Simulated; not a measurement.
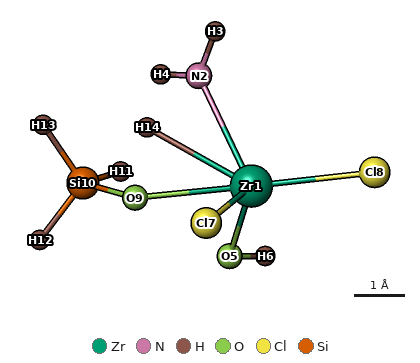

Fig. 1: The input geometry (ball-and-stick view, seen at a tilt; atoms are numbered from 1 in the order of the input). Sticks mark near contacts.

ZrSiNH7Cl2O2: geometry relaxation (part 1 of 2)

- system: ZrSiNH7Cl2O2
- method: RHF/def2-SVP

The input holds or restrains some coordinates. It belongs to a series of runs on one base structure; here: pulled along the bonds that form and break, towards end A. Figures and captions count atoms from 1; the log counts them from 0 in places.

### What the program printed
```
The last accepted step is kept in [file] (removed where the run ends without a failure and the disk answers)
Engine: dft, aarch64-unknown-linux-gnu
Functional definition: HF
  exchange = exact_x
  correlation = 0
1686 factors; integrals over basis functions are off by at most 4.6e-4 eV
mean field evaluation 1: about -39781.2724 eV, gradient 6.3e1 eV
mean field evaluation 2: about -39781.3917 eV, gradient 6.3e1 eV
mean field evaluation 4: about -39790.7839 eV, gradient 5.8e0 eV
mean field evaluation 8: about -39790.9186 eV, gradient 6.7e-1 eV
mean field -39790.92152836 eV, -1462.2893949120 hartree, gradient 5.8e-5 eV, S^2 0.000000; 0 other end points of the search recorded, 0 dependent functions left out
the calculation of the forces begins
reference -39790.92152836 eV, -1462.2893949120 hartree; 45, 45 occupied and 117, 117 virtual orbitals, 1686 factors
relax step   1: F+E_penalty+E_count = -39790.92152836 eV  Δ(F+E_penalty+E_count) = +0.000e0 eV  max|allowed force component| = 4.637e0 eV/Å  E_restraint = 25.93415416 eV  max|allowed force component, restraints' pulls added| = 2.603e1 eV/Å  Δτ_max = 0.0000 Å  (42 SCF iters, accepted)
  distance Zr 0 - O 8 = 2.3700 Å
  distance H 13 - N 1 = 1.5185 Å
  distance Zr 0 - N 1 = 2.5600 Å
  distance H 13 - O 8 = 1.5066 Å
these checks for a lower state are left out or cut short: starts, cluster_reference, orbital_swaps, neighbouring_geometries, increment
1686 factors; integrals over basis functions are off by at most 4.8e-4 eV
mean field evaluation 16: about -39791.2913 eV, gradient 1.1e0 eV
mean field -39791.50526693 eV, -1462.3108469086 hartree, gradient 1.5e-5 eV, S^2 0.000000; 0 other end points of the search recorded, 0 dependent functions left out
[... from here on the field's lines of each further geometry are left out, up to the last ...]
relax step   2: F+E_penalty+E_count = -39791.50526693 eV  Δ(F+E_penalty+E_count) = -5.837e-1 eV  max|allowed force component| = 4.768e0 eV/Å  E_restraint = 11.86967338 eV  max|allowed force component, restraints' pulls added| = 1.972e1 eV/Å  Δτ_max = 0.1949 Å  (40 SCF iters, accepted)
relax step   3: F+E_penalty+E_count = -39792.42503199 eV  Δ(F+E_penalty+E_count) = -9.198e-1 eV  max|allowed force component| = 4.752e0 eV/Å  E_restraint = 4.40737366 eV  max|allowed force component, restraints' pulls added| = 9.301e0 eV/Å  Δτ_max = 0.1949 Å  (41 SCF iters, accepted)
relax step   4: F+E_penalty+E_count = -39793.76246773 eV  Δ(F+E_penalty+E_count) = -1.337e0 eV  max|allowed force component| = 3.973e0 eV/Å  E_restraint = 0.75356334 eV  max|allowed force component, restraints' pulls added| = 5.164e0 eV/Å  Δτ_max = 0.1944 Å  (39 SCF iters, accepted)
relax step   5: F+E_penalty+E_count = -39795.03376546 eV  Δ(F+E_penalty+E_count) = -1.271e0 eV  max|allowed force component| = 2.170e0 eV/Å  E_restraint = 0.10092408 eV  max|allowed force component, restraints' pulls added| = 1.737e0 eV/Å  Δτ_max = 0.1946 Å  (37 SCF iters, accepted)
relax step   6: F+E_penalty+E_count = -39795.62219588 eV  Δ(F+E_penalty+E_count) = -5.884e-1 eV  max|allowed force component| = 1.750e0 eV/Å  E_restraint = 0.05598221 eV  max|allowed force component, restraints' pulls added| = 1.785e0 eV/Å  Δτ_max = 0.1948 Å  (39 SCF iters, accepted)
relax step   7: F+E_penalty+E_count = -39795.99399937 eV  Δ(F+E_penalty+E_count) = -3.718e-1 eV  max|allowed force component| = 2.159e0 eV/Å  E_restraint = 0.06557249 eV  max|allowed force component, restraints' pulls added| = 1.075e0 eV/Å  Δτ_max = 0.2000 Å  (38 SCF iters, accepted)
relax step   8: F+E_penalty+E_count = -39796.07499424 eV  Δ(F+E_penalty+E_count) = -8.099e-2 eV  max|allowed force component| = 1.756e0 eV/Å  E_restraint = 0.06890276 eV  max|allowed force component, restraints' pulls added| = 1.442e0 eV/Å  Δτ_max = 0.1948 Å  (39 SCF iters, accepted)
relax step   9: F+E_penalty+E_count = -39796.18111513 eV  Δ(F+E_penalty+E_count) = -1.061e-1 eV  max|allowed force component| = 1.905e0 eV/Å  E_restraint = 0.07319279 eV  max|allowed force component, restraints' pulls added| = 2.495e-1 eV/Å  Δτ_max = 0.2000 Å  (39 SCF iters, accepted)
relax step  10: F+E_penalty+E_count = -39796.22969437 eV  Δ(F+E_penalty+E_count) = -4.858e-2 eV  max|allowed force component| = 1.733e0 eV/Å  E_restraint = 0.07578490 eV  max|allowed force component, restraints' pulls added| = 1.132e-1 eV/Å  Δτ_max = 0.1999 Å  (39 SCF iters, accepted)
relax step  11: F+E_penalty+E_count = -39796.14986464 eV  Δ(F+E_penalty+E_count) = +7.983e-2 eV  max|allowed force component| = 2.549e0 eV/Å  E_restraint = 0.06547239 eV  max|allowed force component, restraints' pulls added| = 2.549e0 eV/Å  Δτ_max = 0.1962 Å  (39 SCF iters, rejected (line search))
relax step  12: F+E_penalty+E_count = -39796.23780942 eV  Δ(F+E_penalty+E_count) = -8.115e-3 eV  max|allowed force component| = 1.753e0 eV/Å  E_restraint = 0.06951713 eV  max|allowed force component, restraints' pulls added| = 4.900e-1 eV/Å  Δτ_max = 0.0942 Å  (40 SCF iters, accepted)
relax step  13: F+E_penalty+E_count = -39796.24404726 eV  Δ(F+E_penalty+E_count) = -6.238e-3 eV  max|allowed force component| = 1.779e0 eV/Å  E_restraint = 0.06686679 eV  max|allowed force component, restraints' pulls added| = 4.151e-1 eV/Å  Δτ_max = 0.0994 Å  (40 SCF iters, accepted)
relax step  14: F+E_penalty+E_count = -39796.24966751 eV  Δ(F+E_penalty+E_count) = -5.620e-3 eV  max|allowed force component| = 1.685e0 eV/Å  E_restraint = 0.06728482 eV  max|allowed force component, restraints' pulls added| = 2.613e-1 eV/Å  Δτ_max = 0.1472 Å  (39 SCF iters, accepted)
relax step  15: F+E_penalty+E_count = -39796.25514692 eV  Δ(F+E_penalty+E_count) = -5.479e-3 eV  max|allowed force component| = 1.835e0 eV/Å  E_restraint = 0.06745872 eV  max|allowed force component, restraints' pulls added| = 2.514e-1 eV/Å  Δτ_max = 0.0842 Å  (40 SCF iters, accepted)
the calculation of the forces begins
reference -39796.26754083 eV, -1462.4858572465 hartree; 45, 45 occupied and 117, 117 virtual orbitals, 1686 factors
relax step  16: F+E_penalty+E_count = -39796.26754083 eV  Δ(F+E_penalty+E_count) = -1.239e-2 eV  max|allowed force component| = 1.769e0 eV/Å  E_restraint = 0.07039710 eV  max|allowed force component, restraints' pulls added| = 7.470e-2 eV/Å  Δτ_max = 0.0850 Å  (40 SCF iters, accepted)
  distance Zr 0 - O 8 = 3.2644 Å
  distance H 13 - N 1 = 2.2579 Å
  distance Zr 0 - N 1 = 2.1535 Å
  distance H 13 - O 8 = 0.9717 Å
1686 factors; integrals over basis functions are off by at most 6.3e-4 eV
mean field evaluation 160: about -39796.2675 eV, gradient 1.1e-1 eV
```

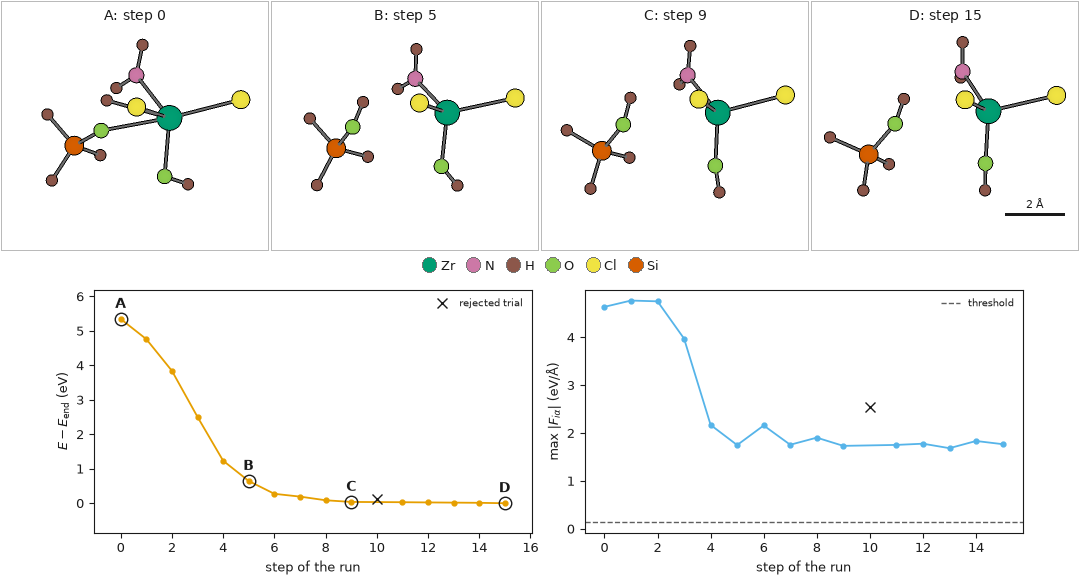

Fig. 2: Frames of the restrained relaxation (ball-and-stick view, seen at a tilt) above the curves, on which the letters mark them (the first geometry is step 0 here and step 1 in the log).

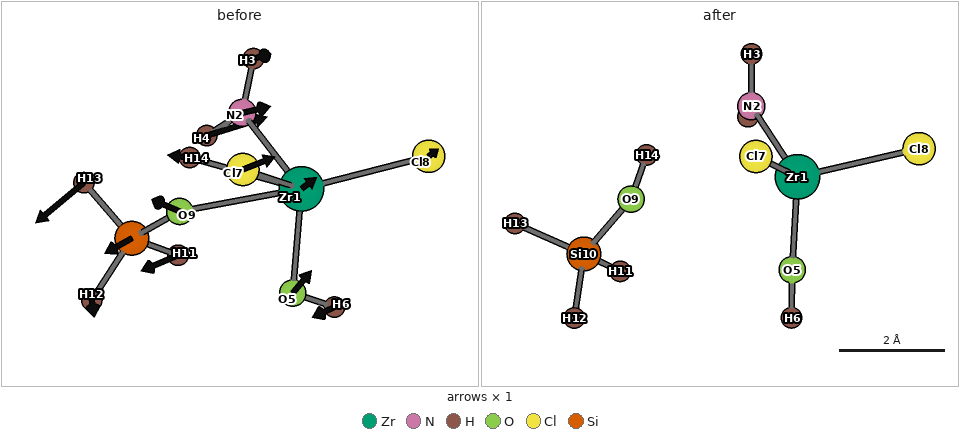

Fig. 3: Before (left) and after (right) the restrained relaxation, at one scale (ball-and-stick view, seen at a tilt). The black arrows give the displacements, at true length. The largest moves after the best rigid fit, 1.23 Å, are those of H4 and H13. By element the largest moves are H 1.23 Å, O 0.86 Å, Cl 0.68 Å, N 0.67 Å, Si 0.65 Å, Zr 0.38 Å. Among the contacts that change: Zr1–O9 2.370 → 3.264 Å, Zr1–H14 2.447 → 3.070 Å, O9–H14 1.507 → 0.972 Å, Zr1–N2 2.560 → 2.154 Å. New bonds form: O9–H14 (1.51 → 0.97 Å). Bonds break: Zr1–O9 (2.37 → 3.26 Å). Among the angles that change: Zr1–O5–H6 109.5° → 172.2°, H3–N2–H4 120.0° → 107.8°, O5–Zr1–Cl7 109.5° → 116.7°. After 15 geometry steps the energy has fallen by 5.346 eV. Largest force component: 4.6 eV/Å at the start, 1.8 eV/Å at the end. The line search rejected the trial step at point 10 (counted from 0) and went back. (Atoms are counted from 1 in the order of the input.)

```
mean field -39796.26754083 eV, -1462.4858572465 hartree, gradient 9.7e-6 eV, S^2 0.000000; 1 other end points of the search recorded, 0 dependent functions left out
the calculation of the forces begins
reference -39796.26754083 eV, -1462.4858572465 hartree; 45, 45 occupied and 117, 117 virtual orbitals, 1686 factors
Total energy: -39796.26754083 eV, -1462.4858572465 hartree
Atom 0 at    -0.251862    -0.279274    -0.025961 Å, force    -0.103461     0.098833     1.768657 eV/Å
Atom 1 at    -0.457291    -0.280730     2.117727 Å, force     0.156817     0.057999    -1.674660 eV/Å
Atom 2 at    -1.347371    -0.276910     2.588587 Å, force    -0.020189     0.010169    -0.032957 eV/Å
Atom 3 at     0.216038    -0.700769     2.736093 Å, force     0.045305    -0.013698     0.007875 eV/Å
Atom 4 at     1.573781    -0.423247    -0.504206 Å, force     0.002520    -0.003626    -0.001366 eV/Å
Atom 5 at     2.444187    -0.467211    -0.861080 Å, force    -0.004502    -0.004495     0.002782 eV/Å
Atom 6 at    -1.492514     1.489255    -1.048315 Å, force     0.008081     0.000283     0.010770 eV/Å
Atom 7 at    -1.289128    -2.289381    -0.794699 Å, force     0.001919     0.013188    -0.008447 eV/Å
Atom 8 at     1.152346     2.216548     1.540972 Å, force    -0.834302    -0.696352     0.595955 eV/Å
Atom 9 at     2.690897     2.604806     2.000186 Å, force     0.074701     0.020236     0.049167 eV/Å
Atom 10 at     3.435233     1.390306     2.418653 Å, force    -0.000863     0.017281    -0.006737 eV/Å
Atom 11 at     3.358206     3.216918     0.836199 Å, force    -0.011247    -0.006770    -0.002397 eV/Å
Atom 12 at     2.687952     3.554253     3.137235 Å, force     0.000797    -0.003961    -0.015214 eV/Å
Atom 13 at     0.564226     1.732735     2.144511 Å, force     0.684424     0.510910    -0.693428 eV/Å
Dipole moment:     0.646406    -0.077751     0.560007 e Å
```

### Trajectory as extended XYZ (Å, eV, eV/Å), 16 frames, from step=1 to step=16
```
14
Properties=species:S:1:pos:R:3:forces:R:3 step=1 energy=-39790.92153
Zr    0.0000    0.0000    0.0000    2.0828   3.4335   0.2701
N     0.0000    0.0000    2.5600    1.8880   1.9657  -2.5662
H    -0.8770   -0.2713    3.0900    2.1725   1.3694  -0.5818
H     0.8770    0.2713    3.0900   -2.1348  -2.0430   0.1269
O     1.9520    0.0000   -0.6893   -2.3292  -3.9176   0.7186
H     2.2684   -0.9521   -0.8060   -0.4991   2.7638   0.0252
Cl   -1.1869    2.0563   -0.8392   -0.5318  -2.1861  -0.3659
Cl   -1.1869   -2.0563   -0.8392    0.8720   1.3293   0.6790
O     0.8885    2.0662    0.7473    0.7171  -3.3911   4.6365
Si    2.2104    2.2329    1.7706    0.7061   1.3996  -2.0612
H     2.8408    0.9310    1.9685    0.2109  -0.4127   0.3174
H     3.1742    3.1541    1.1755    0.3271   0.2192   0.0108
H     1.7667    2.7588    3.0583   -0.1234   0.0476   0.5221
H     0.5575    1.2964    1.9994   -3.3580  -0.5777  -1.7317
14
Properties=species:S:1:pos:R:3:forces:R:3 step=2 energy=-39791.50527
Zr   -0.0483   -0.1286    0.0284    2.2649   4.0543   1.0826
N    -0.0118   -0.0924    2.5045    1.3996   1.2188  -1.7075
H    -0.8649   -0.2610    3.0840    1.6458   0.5454  -0.7058
H     0.8444    0.2451    3.0794   -2.6171  -1.7203  -1.0237
O     1.9162   -0.0285   -0.6775   -2.8266  -2.8615   0.9944
H     2.2685   -0.9378   -0.8079   -0.1890   1.7501  -0.0351
Cl   -1.1904    2.0274   -0.8409   -0.0579  -2.5260   0.0657
Cl   -1.1814   -2.0493   -0.8343    0.3521   0.3970   0.2906
O     0.9182    2.1686    0.8804   -1.9797  -4.7682   4.2646
Si    2.2523    2.2520    1.7837    2.0523   1.3403   0.0616
H     2.8432    0.9269    1.9716    0.2550  -0.2884   0.1967
H     3.1834    3.1611    1.1736    0.7757   0.4794  -0.1741
H     1.7689    2.7597    3.0654    0.2857   0.1144   0.6999
H     0.5865    1.4440    1.8754   -1.3606   2.2646  -4.0099
14
Properties=species:S:1:pos:R:3:forces:R:3 step=3 energy=-39792.42503
Zr   -0.0805   -0.2257    0.0611    2.5395   4.7519   1.6259
N    -0.0292   -0.1797    2.4536    1.6715   1.2757  -1.0380
H    -0.8516   -0.2625    3.0752    1.0356   0.0810  -0.8052
H     0.8076    0.2265    3.0551   -2.7951  -1.7961  -1.8208
O     1.8780   -0.0538   -0.6629   -2.9998  -2.1037   1.1732
H     2.2687   -0.9258   -0.8088    0.0630   1.0007  -0.1059
Cl   -1.1869    1.9933   -0.8361    0.1439  -2.6261   0.3030
Cl   -1.1818   -2.0523   -0.8341   -0.2288  -0.5918  -0.1454
O     0.9292    2.2399    0.9924   -2.9711  -3.9097   1.8040
Si    2.2867    2.2681    1.7986    3.2423   1.1960   1.2808
H     2.8469    0.9245    1.9731    0.2561  -0.1844   0.1083
H     3.1962    3.1683    1.1703    0.9704   0.6012  -0.2930
H     1.7769    2.7618    3.0764    0.5959   0.1372   0.8711
H     0.6244    1.6048    1.7721   -1.5233   2.1682  -2.9580
14
Properties=species:S:1:pos:R:3:forces:R:3 step=4 energy=-39793.76247
Zr   -0.1040   -0.2959    0.1062    1.5564   3.9734   1.2662
N    -0.0483   -0.2424    2.3489    1.5198   1.4420   0.1189
H    -0.8270   -0.2811    3.0194    0.4032  -0.2272  -0.9815
H     0.7487    0.1682    2.9787   -2.0738  -1.5868  -2.1187
O     1.7683   -0.1162   -0.6124   -1.6748  -1.7816   0.8200
H     2.2722   -0.9127   -0.8134   -0.1391   0.9062  -0.0131
Cl   -1.1782    1.8624   -0.8155    0.1669  -2.2108   0.4226
Cl   -1.2031   -2.0990   -0.8453   -0.3273  -0.7619  -0.1742
O     0.9519    2.4030    1.0872   -1.1757  -1.5231  -0.7007
Si    2.3613    2.3135    1.8413    1.7275   0.7143   0.9711
H     2.8594    0.9284    1.9741    0.1953   0.0527  -0.0063
H     3.2586    3.1963    1.1667    1.0029   0.5020  -0.1632
H     1.8320    2.7732    3.1292    0.9445   0.1079   0.9548
H     0.5931    1.7897    1.7208   -2.1259   0.3927  -0.3959
14
Properties=species:S:1:pos:R:3:forces:R:3 step=5 energy=-39795.03377
Zr   -0.1366   -0.2871    0.0907    0.5577   1.5384   1.5590
N    -0.0609   -0.2070    2.2613    0.9420   0.7953   0.5296
H    -0.8252   -0.3128    2.9365    0.2580  -0.0949  -0.9066
H     0.7354    0.0903    2.9015   -1.3962  -0.9404  -1.7370
O     1.6791   -0.1933   -0.5543    0.0710  -1.3960   0.0067
H     2.2666   -0.9079   -0.8209   -0.3172   0.8891   0.1248
Cl   -1.2015    1.6703   -0.7943   -0.3439  -0.5728  -0.0669
Cl   -1.2251   -2.1545   -0.8474   -0.1596  -0.4482  -0.0029
O     0.9726    2.5365    1.1177   -0.8578  -2.1705   0.8993
Si    2.4083    2.3669    1.8915    0.3764   0.5238   0.2754
H     2.8759    0.9570    1.9730    0.0658   0.2011  -0.0463
H     3.3503    3.2226    1.1910    0.5643   0.2093   0.1236
H     1.9538    2.7899    3.2328    0.8447   0.0597   0.4928
H     0.4921    1.9166    1.7067   -0.6052   1.4060  -1.2514
```

Timing: the run behind this (14 atoms in its input) took 49 s (wall time) on 4 threads of Arm Neoverse V1, with a peak memory of 0.52 GiB. The command was `dft run input.yaml --threads 4 --pin off --max-ram 5120MiB --backend cpu --events-out ev --progress --plain --runs-dir out`. The host was shared, so the time is rough. The program was a development build.
